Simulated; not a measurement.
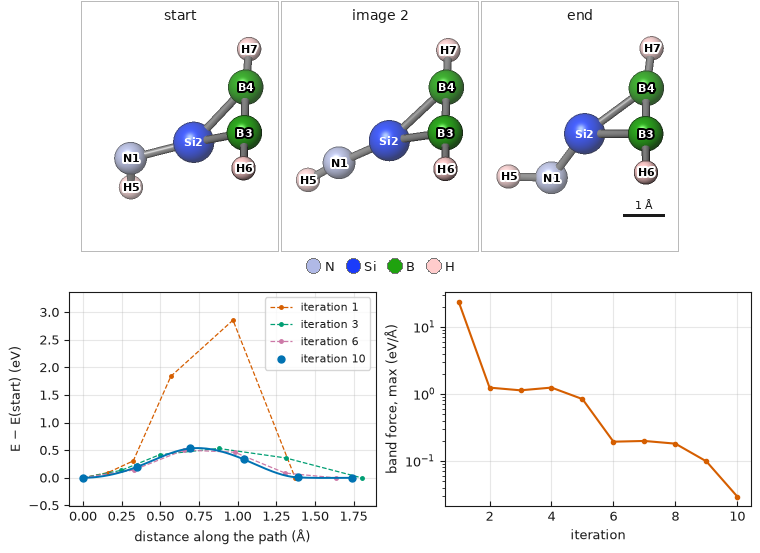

A nudged-elastic-band calculation for B2SiNH3. Images are numbered from 0 (start) to 5 (end). The plot follows the band through its iterations. A ball-and-stick model, seen from a free direction.

The calculation used an electronic-structure code, RKS PBE-D4/STO-3G.

The input:
```yaml
crystal:
  periodic: [false, false, false]
  atoms:
    - { symbol: "N", position_ang: [-1.745069, 0.553215, -1.054751] }
    - { symbol: Si, position_ang: [-0.459798, -0.119573, -0.242342] }
    - { symbol: B, position_ang: [0.83544, 0.142012, 1.228937] }
    - { symbol: B, position_ang: [1.476714, -0.284076, -0.017585] }
    - { symbol: H, position_ang: [-2.531848, -0.181364, -1.176877] }
    - { symbol: H, position_ang: [0.35353, 0.505885, 2.23348] }
    - { symbol: H, position_ang: [2.071041, -0.6161, -0.970873] }
basis:
  gaussian: { orbitals: STO-3G }
hamiltonian:
  xc: pbe
  dispersion: d4
neb:
  order_check: false
  images: 4
  f_tol: 0.05
  max_iterations: 60
  climbing: false
  final_atoms:
    - { symbol: "N", position_ang: [-1.92295792, -0.34391371, -0.78259623] }
    - { symbol: Si, position_ang: [-0.36732821, 0.10960285, -0.40998347] }
    - { symbol: B, position_ang: [0.83208573, 0.18305374, 1.19543798] }
    - { symbol: B, position_ang: [1.48246676, -0.29313347, -0.03061725] }
    - { symbol: H, position_ang: [-2.45772728, 0.48473265, -1.23015114] }
    - { symbol: H, position_ang: [0.26400114, 0.48445397, 2.17631046] }
    - { symbol: H, position_ang: [2.16946977, -0.62479703, -0.91841135] }
  initial_path:
    images:
      - { positions_ang: [[-1.745069, 0.553215, -1.054751], [-0.459798, -0.119573, -0.242342], [0.83544, 0.142012, 1.228937], [1.476714, -0.284076, -0.017585], [-2.531848, -0.181364, -1.176877], [0.35353, 0.505885, 2.23348], [2.071041, -0.6161, -0.970873]] }
      - { positions_ang: [[-1.77069054, 0.48199562, -1.03803817], [-0.41947593, -0.02792631, -0.29483321], [0.83246083, 0.13716338, 1.22785665], [1.49800302, -0.29391747, -0.01158626], [-2.58897161, -0.1539073, -1.16230143], [0.33849974, 0.48965452, 2.22816847], [2.11018449, -0.63306345, -0.94927705]] }
      - { positions_ang: [[-1.79631209, 0.41077625, -1.02132534], [-0.37915385, 0.06372039, -0.34732442], [0.82948165, 0.13231477, 1.22677631], [1.51929203, -0.30375894, -0.00558752], [-2.64609521, -0.1264506, -1.14772585], [0.32346948, 0.47342404, 2.22285694], [2.14932799, -0.6500269, -0.9276811]] }
      - { positions_ang: [[-1.83188987, 0.23135051, -0.96689439], [-0.36065989, 0.10955556, -0.38085272], [0.8288108, 0.14052312, 1.2200765], [1.52044259, -0.30557043, -0.00819397], [-2.63127107, 0.00676873, -1.15838068], [0.30556371, 0.46913783, 2.21142303], [2.16901374, -0.65176631, -0.91718877]] }
      - { positions_ang: [[-1.8774239, -0.0562816, -0.87474531], [-0.36399405, 0.10957921, -0.3954181], [0.83044826, 0.16178843, 1.20775724], [1.50145467, -0.29935195, -0.01940561], [-2.54449917, 0.24575069, -1.19426591], [0.28478243, 0.4767959, 2.19386675], [2.16924176, -0.63828167, -0.91780006]] }
      - { positions_ang: [[-1.92295792, -0.34391371, -0.78259623], [-0.36732821, 0.10960285, -0.40998347], [0.83208573, 0.18305374, 1.19543798], [1.48246676, -0.29313347, -0.03061725], [-2.45772728, 0.48473265, -1.23015114], [0.26400114, 0.48445397, 2.17631046], [2.16946977, -0.62479703, -0.91841135]] }
```

Launched with:
```bash
dft run input.yaml --threads 1 --pin off --max-ram 2048MiB --backend cpu --events-out ev --progress --plain --runs-dir out
```

Judge this run.

Answer. The run is converged, with reservations. The band converged in 10 iterations. The largest component of the band force went from 24 to 0.029 eV/Å. No image climbed, so unless symmetry puts the highest image on the saddle point, the true maximum along this path can be higher. The first iteration put the highest image at 2.85 eV. The two ends have nearly the same energy, and the highest point, image 2, lies 0.53 eV above the start.

Limits of the set-up: STO-3G is a minimal basis, so the numbers are rough.

Run time: the PBE-D4/STO-3G path search behind this (7 atoms in its input) needed 99 s on one thread of AMD EPYC (Zen 3), with a peak memory of 0.098 GiB. The host was shared, and the program was a development build.
